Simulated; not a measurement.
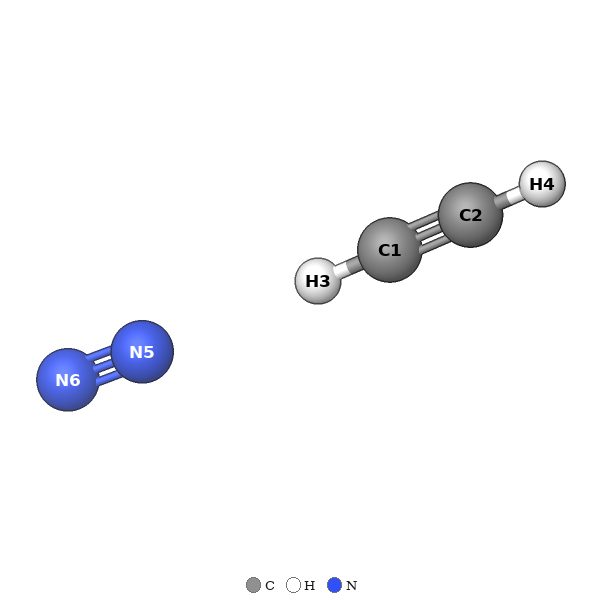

Computed geometry: PBE0-D4/def2-TZVP optimisation.

List the bonds and their lengths.

```
 bond  length (Å)   order
C1–C2       1.197  triple
C1–H3       1.066  single
C2–H4       1.065  single
N5–N6       1.089  triple
```

Time and hardware: the PBE0-D4/def2-TZVP relaxation behind this (6 atoms in its input) took 17 s of wall time on 2 threads (processor not recorded). The program was a development build.
